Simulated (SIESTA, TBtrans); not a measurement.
# Green-function transport: 21 atomic layers of ZnSe(001), Se-terminated, between Au(100) leads (relaxed at zero bias, lead layers held), part 2 of 3

Which level of theory is enough for the transmission of 21 atomic layers of ZnSe(001), Se-terminated, between Au(100) leads (relaxed at zero bias, lead layers held)? The current runs along the third cell vector; the first and last atoms are layers of the leads.

SIESTA 5.4.2 and TBtrans 5.4.2; PBE, numerical atomic orbitals (DZP), PseudoDojo norm-conserving files converted to PSML; other levels are named step by step (the session's first sound run).

So far. Step 2 (Relaxing the channel): The path lists 8 of the run's 9 geometries; the energy of the last one is missing from the table. From the first geometry to the last the energy changes by -0.821 eV. Step 3 (One principal layer of the lead): SIESTA lists orbital radii in bohr. The longest on the lead's atoms, 6.13 bohr, is 3.24 Å, so two such orbitals overlap up to 6.49 Å; the nearest atoms of layers two apart are 10.63 Å apart.

**4. The junction at zero bias, case PBE, DZP, periodic**

This step: PBE, numerical atomic orbitals (DZP), PseudoDojo norm-conserving files converted to PSML; periodic run of the junction (SIESTA 5.4.2).

System of this step: 21 atomic layers of ZnSe(001), Se-terminated, between Au(100) leads as built, then relaxed. The cell holds 47 atoms: 26 Au, 11 Se and 10 Zn. Its edges and angles: a = 4.170 Å, b = 4.170 Å, c = 56.251 Å, α = 90.0°, β = 90.0°, γ = 90.0°. Regions: left electrode layer, 8 atoms (8 Au); scattering region, 31 atoms (10 Au, 11 Se and 10 Zn); right electrode layer, 8 atoms (8 Au). The structure's axis is c.

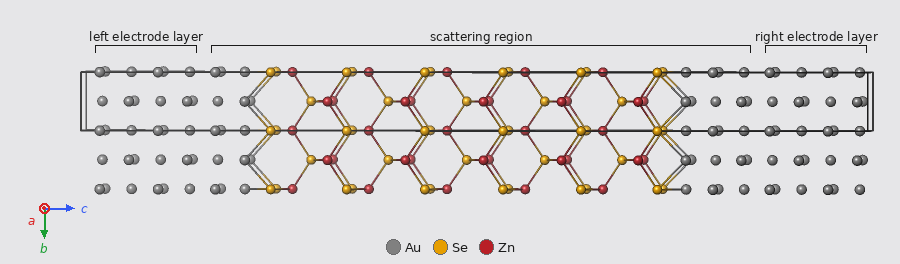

The cell of this step (gold grey, selenium orange, zinc red). 1×2×1 cells are drawn. Some periodic images of atoms are drawn too.

The junction runs as a periodic cell, and its Hamiltonian is saved for the transmission.

DEV.fdf

```
SystemLabel DEV
NumberOfAtoms 47
NumberOfSpecies 3
%block ChemicalSpeciesLabel
  1 79 Au
  2 34 Se
  3 30 Zn
%endblock ChemicalSpeciesLabel
LatticeConstant 1.0 Ang
%block LatticeVectors
  4.170000 0.000000 0.000000
  0.000000 4.170000 0.000000
  0.000000 0.000000 56.251032
%endblock LatticeVectors
AtomicCoordinatesFormat Ang
%block AtomicCoordinatesAndAtomicSpecies
  0.000000 0.000000 1.042500 1
  2.085000 2.085000 1.042500 1
  2.085000 0.000000 3.127500 1
  0.000000 2.085000 3.127500 1
  0.000000 0.000000 5.212500 1
  2.085000 2.085000 5.212500 1
  2.085000 0.000000 7.297500 1
  0.000000 2.085000 7.297500 1
  -0.000000 0.000000 9.306799 1
  2.085000 2.085000 9.301787 1
  2.085000 0.000000 11.232994 1
  -0.000000 2.085000 11.411592 1
  -0.000000 0.000000 13.266888 2
  2.085000 0.000000 14.632809 3
  2.085000 2.085000 15.969897 2
  -0.000000 2.085000 17.330635 3
  -0.000000 -0.000000 18.702480 2
  2.085000 0.000000 20.095274 3
  2.085000 2.085000 21.491738 2
  0.000000 2.085000 22.892611 3
  0.000000 -0.000000 24.292522 2
  2.085000 -0.000000 25.691036 3
  2.085000 2.085000 27.090053 2
  0.000000 2.085000 28.486786 3
  0.000000 -0.000000 29.882557 2
  2.085000 -0.000000 31.276787 3
  2.085000 2.085000 32.674905 2
  0.000000 2.085000 34.068948 3
  0.000000 -0.000000 35.457657 2
  2.085000 0.000000 36.831277 3
  2.085000 2.085000 38.200435 2
  0.000000 2.085000 39.541793 3
  0.000000 -0.000000 40.914798 2
  2.085000 0.000000 42.777694 1
  0.000000 2.085000 42.948127 1
  -0.000000 0.000000 44.886603 1
  2.085000 2.085000 44.898189 1
  2.085000 0.000000 46.926985 1
  -0.000000 2.085000 46.926820 1
  0.000000 0.000000 48.953532 1
  2.085000 2.085000 48.953532 1
  2.085000 0.000000 51.038532 1
  0.000000 2.085000 51.038532 1
  0.000000 0.000000 53.123532 1
  2.085000 2.085000 53.123532 1
  2.085000 0.000000 55.208532 1
  0.000000 2.085000 55.208532 1
%endblock AtomicCoordinatesAndAtomicSpecies
XC.Functional GGA
XC.Authors PBE
PAO.BasisSize DZP
PAO.EnergyShift 0.01 Ry
PAO.SplitNorm 0.15
Mesh.Cutoff 300 Ry
ElectronicTemperature 300 K
Spin non-polarized
MaxSCFIterations 200
SCF.MustConverge true
SCF.DM.Tolerance 0.0001
SCF.H.Tolerance 0.001 eV
SCF.Mixer.Method Pulay
SCF.Mixer.Weight 0.05
SCF.Mixer.History 10
WriteMullikenPop 1
%block kgrid.MonkhorstPack
  6 0 0 0.0
  0 6 0 0.0
  0 0 2 0.0
%endblock kgrid.MonkhorstPack
%block TS.Elecs
  Left
  Right
%endblock TS.Elecs
%block TS.Elec.Left
  HS ELEC.TSHS
  DM-init bulk
  chemical-potential Left
  semi-inf-direction -A3
  electrode-position 1
  bulk true
  Eta 0.0001 eV
  Out-of-core true
  tbt.Out-of-core false
%endblock TS.Elec.Left
%block TS.Elec.Right
  HS ELEC.TSHS
  DM-init bulk
  chemical-potential Right
  semi-inf-direction +A3
  electrode-position end -1
  bulk true
  Eta 0.0001 eV
  Out-of-core true
  tbt.Out-of-core false
%endblock TS.Elec.Right
%block TS.ChemPots
  Left
  Right
%endblock TS.ChemPots
%block TS.ChemPot.Left
  mu V/2
  contour.eq
    begin
      C-Left
      T-Left
    end
%endblock TS.ChemPot.Left
%block TS.Contour.C-Left
  part circle
  from -150.0 eV + V/2 to -10 kT + V/2
  points 40
  method g-legendre
%endblock TS.Contour.C-Left
%block TS.Contour.T-Left
  part tail
  from prev to inf
  points 10
  method g-fermi
%endblock TS.Contour.T-Left
%block TS.ChemPot.Right
  mu -V/2
  contour.eq
    begin
      C-Right
      T-Right
    end
%endblock TS.ChemPot.Right
%block TS.Contour.C-Right
  part circle
  from -150.0 eV - V/2 to -10 kT - V/2
  points 40
  method g-legendre
%endblock TS.Contour.C-Right
%block TS.Contour.T-Right
  part tail
  from prev to inf
  points 10
  method g-fermi
%endblock TS.Contour.T-Right
TS.Elecs.Neglect.Principal true
TS.Contours.Eq.Pole 2.5 eV
%block TS.Contours.nEq
  neq
%endblock TS.Contours.nEq
%block TS.Contour.nEq.neq
  part line
  from -|V|/2 - 5 kT to |V|/2 + 5 kT
  delta 0.02 eV
  method mid-rule
%endblock TS.Contour.nEq.neq
Diag.ParallelOverK true
SaveElectrostaticPotential true
DM.UseSaveDM true
SolutionMethod diagon
TS.HS.Save true
```

Launch:

```bash
$ OMP_NUM_THREADS=1 mpirun -n 4 siesta DEV.fdf > periodic.scf0.out
```

Output:

```text
[set-up: chosen lines alone; mixer, timer, moment and ruler lines and repeats of a warning are left out throughout]
                           *  WELCOME TO SIESTA  *
reinit: Reading from file DEV.fdf
reinit: System Label: DEV
Semicore shell(s) with  8 electrons included in the valence for Au
Semicore shell(s) with 10 electrons included in the valence for Se
Semicore shell(s) with  8 electrons included in the valence for Zn
# WARNING: This information might be incomplete!
siesta: System type = bulk
initatomlists: Number of atoms, orbitals, and projectors:     47   882  1028
redata: Spin configuration                          = none
redata: Mesh Cutoff                                 =   300.0000 Ry
redata: Max. number of SCF Iter                     =      200
Total number of electrons:   870.000000
siesta: k-grid: Number of k-points = 46
Attempting to read DM from file... Failed...
InitMesh: MESH = 48 x 48 x 600 = 1382400
InitMesh: Mesh cutoff (required, used) =   300.000   314.444 Ry
[...]
iscf     Eharris(eV)        E_KS(eV)     FreeEng(eV)     dDmax    Ef(eV) dHmax(eV)
   scf:    1  -196943.471706  -197597.843488  -197597.868434  1.928577  0.438708 89.592255
   scf:    2  -136984.046983  -178138.632894  -178138.779694  5.128847  0.499778**********
   scf:    3  -198487.582239  -197732.257226  -197732.284053  5.059802  0.090977 54.410776
   scf:    4  -197738.194197  -197798.634925  -197798.666000  0.255677 -0.084465 50.404849
   scf:    5  -197729.795189  -197800.011555  -197800.030661  0.232282 -0.290076 66.285686
   scf:    6  -197927.335765  -197894.311159  -197894.335788  0.297038 -0.652489 20.841935
   scf:    7  -197976.921064  -197948.091869  -197948.110607  0.305453 -1.502882 17.022800
   scf:    8  -197967.209024  -197959.417050  -197959.431680  0.140757 -1.787515  9.438077
   scf:    9  -197958.557809  -197961.555873  -197961.566879  0.172127 -2.079928  4.923216
   scf:   10  -197963.259416  -197962.876503  -197962.887652  0.082495 -1.921944  2.430519
   scf:   11  -197962.152195  -197962.774414  -197962.786958  0.056940 -1.971277  3.693271
   scf:   12  -197962.922368  -197963.059041  -197963.070911  0.048862 -2.037053  2.111042
   scf:   13  -197963.117265  -197963.152482  -197963.164599  0.026200 -2.004867  1.158200
   scf:   14  -197963.137493  -197963.172946  -197963.185570  0.021745 -2.062790  0.734239
   scf:   15  -197963.199357  -197963.193878  -197963.206386  0.011395 -2.033482  0.450378
   scf:   16  -197963.202540  -197963.200335  -197963.212780  0.006098 -2.048898  0.302389
   scf:   17  -197963.204759  -197963.205351  -197963.217719  0.006715 -2.047305  0.319835
   scf:   18  -197963.208342  -197963.207552  -197963.219864  0.002354 -2.050263  0.126838
   scf:   19  -197963.206329  -197963.207351  -197963.219664  0.001710 -2.048381  0.258407
   scf:   20  -197963.209337  -197963.208842  -197963.221063  0.002678 -2.049398  0.054870
   scf:   21  -197963.209046  -197963.208963  -197963.221163  0.000683 -2.048645  0.035068
   scf:   22  -197963.209000  -197963.208990  -197963.221183  0.000548 -2.047768  0.021477
   scf:   23  -197963.209075  -197963.209040  -197963.221230  0.000569 -2.046695  0.016969
   scf:   24  -197963.209067  -197963.209055  -197963.221248  0.000193 -2.046226  0.007585
   scf:   25  -197963.209079  -197963.209068  -197963.221257  0.000149 -2.045760  0.007426
   scf:   26  -197963.209074  -197963.209072  -197963.221262  0.000114 -2.045651  0.006075
   scf:   27  -197963.209085  -197963.209079  -197963.221266  0.000132 -2.045242  0.002071
   scf:   28  -197963.209080  -197963.209080  -197963.221267  0.000053 -2.045110  0.000924
SCF Convergence by DM+H criterion
max |DM_out - DM_in|         :     0.0000526441
max |H_out - H_in|      (eV) :     0.0009240045
SCF cycle converged after 28 iterations
[...]
siesta: E_KS(eV) =          -197963.2091
[...]
Max    0.373474    constrained
[...]
siesta: Final energy (eV):
siesta:  Band Struct. =  -31091.724417
siesta:       Kinetic =   78848.607434
siesta:       Hartree =  196151.672617
siesta:         Edftu =       0.000000
siesta:       Eso     =       0.000000
siesta:    Ext. field =       0.000000
siesta:         Exch. =  -30034.149889
siesta:         Corr. =   -1763.821370
siesta:     Bulk bias =       0.000000
siesta:   Exch.-corr. =  -31797.971259
siesta:  Ion-electron = -477022.948800
siesta:       Ion-ion =   35857.430928
siesta:       Ekinion =       0.000000
siesta: D3 dispersion =       0.000000
siesta:         Total = -197963.209080
siesta:         Fermi =      -2.045110
[...]
WARNING: BASIS_ENTHALPY and BASIS_HARRIS_ENTHALPY files are deprecated. They will be removed in future releases.
[...]
Job completed
Job completed
```

The job ended after 16 min (4 MPI ranks of Arm Neoverse V2, shared host; peak memory 1.5 GiB).

This step gave:

- free energy: -197963.2213 eV
- Fermi energy: -2.045 eV
- orbitals: 882
- lead step: -0.02697 eV

This run is periodic; the leads' self-energies come in only at the next step. Counted from each run's Fermi level, the end layer's on-site energies lie 0.027 eV from those of the bulk electrode, a small step on average.

**5. T(E) at 0 V, case PBE, DZP, periodic**

This step: PBE, numerical atomic orbitals (DZP), PseudoDojo norm-conserving files converted to PSML; Hamiltonian of the periodic cell between leads' self-energies (TBtrans 5.4.2).

T(E) comes from the Green function of the saved Hamiltonian with both leads attached, energy by energy.

TBT.fdf

```
TS.Voltage 0 eV
TBT.HS DEV.TSHS
%block TBT.k
  8 0 0 0.0
  0 8 0 0.0
  0 0 1 0.0
%endblock TBT.k
%block TBT.Contour.line
  from -1.02 eV to 1.02 eV
  delta 0.04 eV
  method mid-rule
%endblock TBT.Contour.line
TBT.T.Bulk true
TBT.DOS.Gf true
TBT.T.Eig 3
TBT.Elecs.Eta 0.0001 eV
%include DEV.fdf
```

Launch:

```bash
$ OMP_NUM_THREADS=1 mpirun -n 4 tbtrans TBT.fdf > periodic.tbt0.out
```

Output:

```text
[set-up: chosen lines alone; mixer, timer, moment and ruler lines and repeats of a warning are left out throughout]
                           *  WELCOME TO TBtrans  *
reinit: Reading from file TBT.fdf
reinit: System Label: DEV
tbt: Number of transport k-points = 34
tbt: Electronic temperature (reference)             =  300.0000 K
tbt: No applied bias
tbt:           >> Electrodes <<
tbt: >> Left
tbt:   Chemical shift                               =    0.000000 eV
tbt:   Electronic temperature                       =  300.000000 K
tbt:   Electrode self-energy imaginary Eta          =  0.1000E-03 eV
tbt: >> Right
tbt:   Chemical shift                               =    0.000000 eV
tbt:   Electronic temperature                       =  300.000000 K
tbt:   Electrode self-energy imaginary Eta          =  0.1000E-03 eV
ts:              >> TBtrans contour <<
 Left principal cell is perfect!
 Right principal cell is perfect!
Region (31): [A]-device
  [ 9 -- 39 ]
  [ 1 -- 8 ]
  [ 9 -- 14 ]
  [ 40 -- 47 ]
  [ 34 -- 39 ]
Region (7): [TRI] device region
tbt: [memory] sum of electrode and sparse: 11.306 MB
tbt: Estimated file size of DEV.TBT.nc: 5.883 MB
[...]
Currents (ensure entire Fermi function window):
Left -> Right, V [V] / I [A]:  0.00000     V /  0.00000     A
Left -> Right, V [V] / P [W]:  0.00000     V /  0.00000     W
```

Wall time 2.6 min (4 MPI ranks); peak memory 0.23 GiB.

This step gave:

| Item | Value |
| --- | --- |
| transmission at the Fermi level | 4.90e-4 |
| open channels of the lead | 1.827 |
| conductance | 5.04e-4 G₀ |
| conductance per area | 2.25e11 S/m² |
| thermopower | -24.63 μV/K |

One spin. The transmission by energy, zero at the Fermi level:

| energy (eV) | transmission |
| --- | --- |
| -1.000 | 0.00632 |
| -0.880 | 0.00275 |
| -0.760 | 0.00130 |
| -0.640 | 7.0e-4 |
| -0.520 | 4.6e-4 |
| -0.400 | 3.6e-4 |
| -0.280 | 3.3e-4 |
| -0.160 | 3.5e-4 |
| -0.040 | 4.4e-4 |
| 0.000 | 4.9e-4 |
| 0.040 | 5.6e-4 |
| 0.160 | 9.8e-4 |
| 0.280 | 0.00231 |
| 0.400 | 0.00775 |
| 0.520 | 0.0152 |
| 0.640 | 0.00824 |
| 0.760 | 0.00585 |
| 0.880 | 0.00666 |
| 1.000 | 0.0129 |

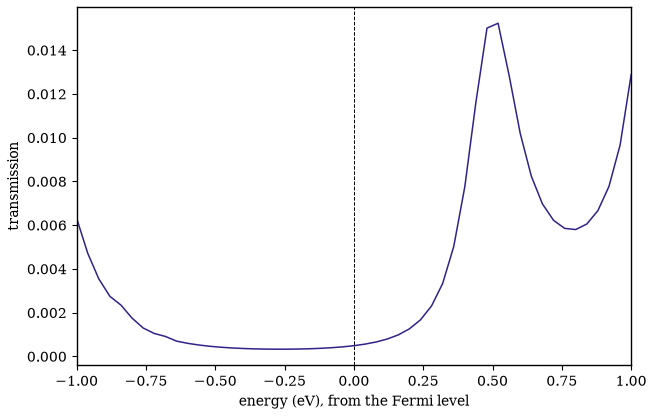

Transmission, plotted against energy.

At the mean Fermi level; k in fractions of b1, b2. Transmission by k:

| k1 | k2 | weight | t |
| --- | --- | --- | --- |
| -0.375 | 0 | 0.03125 | 3.85e-6 |
| -0.25 | 0 | 0.03125 | 3.47e-6 |
| -0.125 | 0 | 0.03125 | 6.98e-7 |
| 0 | 0 | 0.01562 | 0.03131 |
| 0.5 | 0 | 0.01562 | 5.49e-6 |
| -0.375 | 0.125 | 0.03125 | 7.45e-9 |
| -0.25 | 0.125 | 0.03125 | 2.01e-8 |
| -0.125 | 0.125 | 0.03125 | 2.03e-8 |
| 0 | 0.125 | 0.03125 | 7.05e-7 |
| 0.125 | 0.125 | 0.03125 | 2.03e-8 |
| 0.25 | 0.125 | 0.03125 | 2.01e-8 |
| 0.375 | 0.125 | 0.03125 | 7.45e-9 |
| 0.5 | 0.125 | 0.03125 | 4.11e-9 |
| -0.375 | 0.25 | 0.03125 | 3.52e-11 |
| -0.25 | 0.25 | 0.03125 | 3.47e-14 |
| -0.125 | 0.25 | 0.03125 | 1.94e-8 |
| 0 | 0.25 | 0.03125 | 3.41e-6 |
| 0.125 | 0.25 | 0.03125 | 1.94e-8 |
| 0.25 | 0.25 | 0.03125 | 3.47e-14 |
| 0.375 | 0.25 | 0.03125 | 3.52e-11 |
| 0.5 | 0.25 | 0.03125 | 7.79e-11 |
| -0.375 | 0.375 | 0.03125 | 3.09e-10 |
| -0.25 | 0.375 | 0.03125 | 3.60e-11 |
| -0.125 | 0.375 | 0.03125 | 8.00e-9 |
| 0 | 0.375 | 0.03125 | 3.90e-6 |
| 0.125 | 0.375 | 0.03125 | 8.00e-9 |
| 0.25 | 0.375 | 0.03125 | 3.60e-11 |
| 0.375 | 0.375 | 0.03125 | 3.09e-10 |
| 0.5 | 0.375 | 0.03125 | 6.93e-10 |
| -0.375 | 0.5 | 0.03125 | 6.86e-10 |
| -0.25 | 0.5 | 0.03125 | 7.57e-11 |
| -0.125 | 0.5 | 0.03125 | 3.81e-9 |
| 0 | 0.5 | 0.01562 | 4.87e-6 |
| 0.5 | 0.5 | 0.01562 | 1.93e-16 |

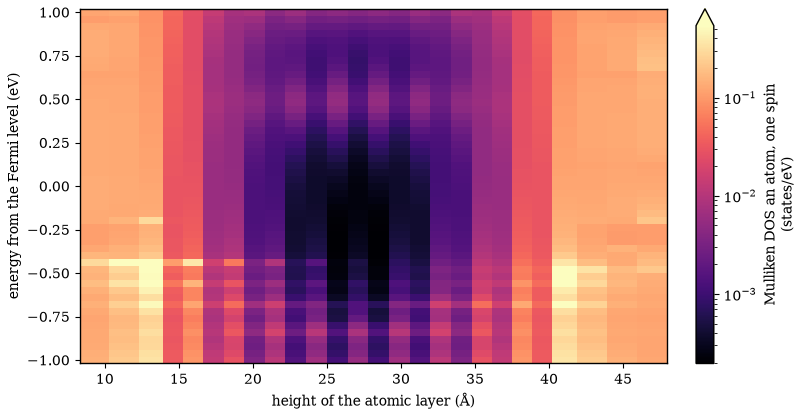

Mulliken DOS an atom, one spin over height of the atomic layer and energy from the Fermi level.

One spin. Open channels of the lead against energy, zero at the Fermi level:

| energy (eV) | open channels of the lead |
| --- | --- |
| -1.000 | 1.58 |
| -0.920 | 1.58 |
| -0.800 | 1.70 |
| -0.720 | 1.70 |
| -0.600 | 1.76 |
| -0.520 | 1.76 |
| -0.400 | 1.76 |
| -0.320 | 1.70 |
| -0.200 | 1.83 |
| -0.120 | 1.83 |
| 0.000 | 1.83 |
| 0.120 | 1.83 |
| 0.200 | 2.01 |
| 0.320 | 2.01 |
| 0.400 | 2.01 |
| 0.480 | 2.01 |
| 0.600 | 2.01 |
| 0.720 | 2.01 |
| 0.800 | 2.14 |
| 0.880 | 2.14 |
| 1.000 | 1.89 |

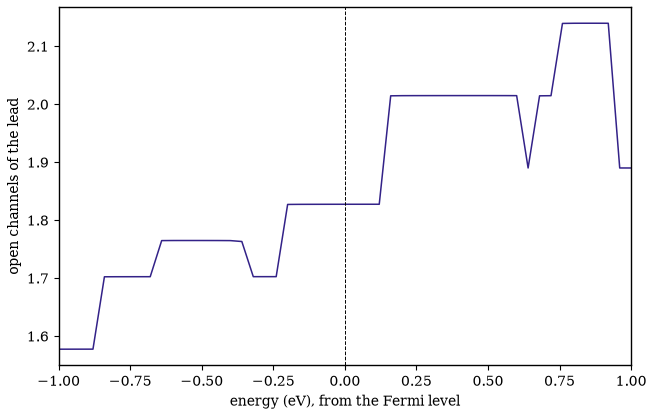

Open channels of the lead against energy.

The density of states, device has structure finer than the step of the table below, so its rows give means over 0.2 eV, whole bins alone (the curve runs from -1 to 1 eV). Peaks (eV: height): -0.68: 3.40, -0.56: 4.28, -0.44: 6.26.

One spin; device region. The density of states, device by energy, zero at the Fermi level; means over each step:

| energy (eV) | density of states, device (states/eV) |
| --- | --- |
| -0.8 | 2.41 |
| -0.6 | 3.19 |
| -0.4 | 3.13 |
| -0.2 | 1.78 |
| 0.0 | 1.69 |
| 0.2 | 1.66 |
| 0.4 | 1.68 |
| 0.6 | 1.64 |
| 0.8 | 1.70 |

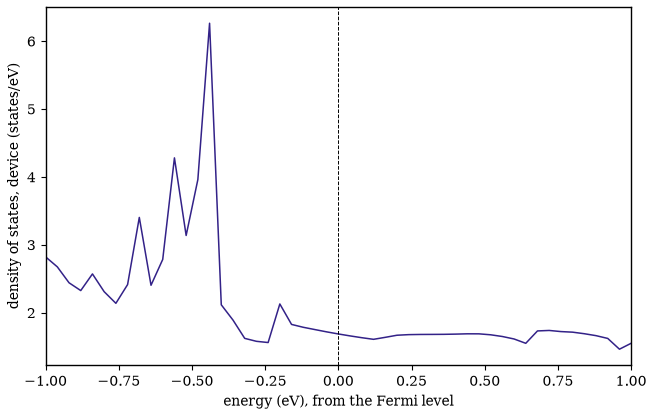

Density of states, device against energy.

Table of eigenchannel transmission by energy, zero at the Fermi level:

| energy (eV) | channel 1 | channel 2 |
| --- | --- | --- |
| -1.000 | 0.00631 | 3.6e-6 |
| -0.920 | 0.00354 | 2.2e-6 |
| -0.800 | 0.00175 | 1.2e-6 |
| -0.720 | 0.00105 | 8.7e-7 |
| -0.600 | 6.0e-4 | 5.9e-7 |
| -0.520 | 4.6e-4 | 4.8e-7 |
| -0.400 | 3.6e-4 | 3.6e-7 |
| -0.320 | 3.3e-4 | 3.1e-7 |
| -0.200 | 3.4e-4 | 2.5e-7 |
| -0.120 | 3.7e-4 | 2.2e-7 |
| 0.000 | 4.9e-4 | 1.9e-7 |
| 0.120 | 7.9e-4 | 1.7e-7 |
| 0.200 | 0.00126 | 1.7e-7 |
| 0.320 | 0.00333 | 1.6e-7 |
| 0.400 | 0.00775 | 1.7e-7 |
| 0.480 | 0.0150 | 1.7e-7 |
| 0.600 | 0.0102 | 2.0e-7 |
| 0.720 | 0.00622 | 2.4e-7 |
| 0.800 | 0.00580 | 2.8e-7 |
| 0.880 | 0.00666 | 3.5e-7 |
| 1.000 | 0.0129 | 5.1e-7 |

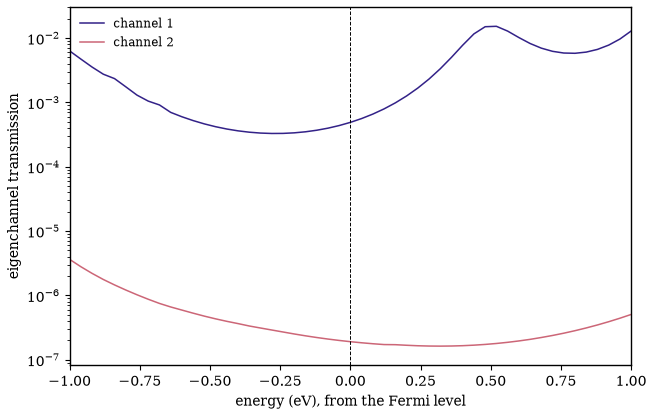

Eigenchannel transmission against energy.

The conductance is 5.0e-4 G0. At the Fermi level one eigenchannel carries it, with T = 4.9e-4 (means over the transverse mesh). The thermopower is negative, since T(E) rises through the Fermi level. A single transverse k-point gives 100 % of T at the Fermi level, so the value hangs on the mesh. By hand: With G0 = 2e²/h = 77.48 µS, G = 5.0e-4 × 77.48 µS = 0.0391 µS, a resistance of 25.6 MΩ a cell. Mott's formula S = −(π²k²T/3e) d ln T/dE has the factor 7.33 µV/K × eV at 300 K; T(−0.05 eV) = 4.27e-4 and T(+0.05 eV) = 5.86e-4 give a slope of 3.16 per eV and S ≈ -23.1 µV/K, against -24.6 from the full integral. Per area that is a resistance of 4.45 Ω µm². The largest transmission lies at normal incidence, 0.031.

**6. The junction at zero bias, case basis SZP**

This step: PBE, numerical atomic orbitals (SZP), PseudoDojo norm-conserving files converted to PSML; periodic run of the junction (SIESTA 5.4.2).

Changed here: basis SZP. A smaller basis is cheaper as a rule and a larger one more complete; the conductance shows what that is worth. The electrode was run again at this level first.

Changes to DEV.fdf since step 4:

```diff
@@ -66,3 +66,3 @@
 XC.Authors PBE
-PAO.BasisSize DZP
+PAO.BasisSize SZP
 PAO.EnergyShift 0.01 Ry
```

Launch:

```bash
$ OMP_NUM_THREADS=1 mpirun -n 4 siesta DEV.fdf > szp.scf0.out
```

Output:

```text
[...]
initatomlists: Number of atoms, orbitals, and projectors:     47   622  1028
siesta: k-grid: Number of k-points = 46
Attempting to read DM from file... Failed...
InitMesh: MESH = 48 x 48 x 600 = 1382400
[...]
iscf     Eharris(eV)        E_KS(eV)     FreeEng(eV)     dDmax    Ef(eV) dHmax(eV)
[...]
scf:   25  -197943.499858  -197943.499853  -197943.509783  0.000120 -1.827392  0.002233
   scf:   26  -197943.499856  -197943.499855  -197943.509785  0.000051 -1.827423  0.001671
   scf:   27  -197943.499857  -197943.499856  -197943.509786  0.000044 -1.827452  0.001189
   scf:   28  -197943.499856  -197943.499856  -197943.509786  0.000016 -1.827524  0.000947
[...]
SCF Convergence by DM+H criterion
max |DM_out - DM_in|         :     0.0000158056
max |H_out - H_in|      (eV) :     0.0009471907
SCF cycle converged after 28 iterations
siesta:         Total = -197943.499856
siesta:         Fermi =      -1.827524
Job completed
```

The job ended after 6 min (4 MPI ranks; peak memory 1.3 GiB).

This step gave:

* free energy: -197943.5098 eV
* Fermi energy: -1.828 eV
* orbitals: 622
* lead step: -0.02344 eV

Counted from each run's Fermi level, the end layer's on-site energies lie 0.023 eV from those of the bulk electrode, a small step on average. The largest force on an atom between the electrode layers is 0.45 eV/Å.

(Continued in part 3 of 3.)

[Logs are printed without paths, hosts, clocks, repeated set-up lines and the standing remarks that a program may print on its own settings, such as how far it seeks lower states.]

[Hosts, paths, dates, database ids (printed as entryN), source tags and the programs' standing remarks are cut or masked in the printed files.]

[The hand estimate by Mott's formula is printed only where it lies within 25 % of the full integral.]
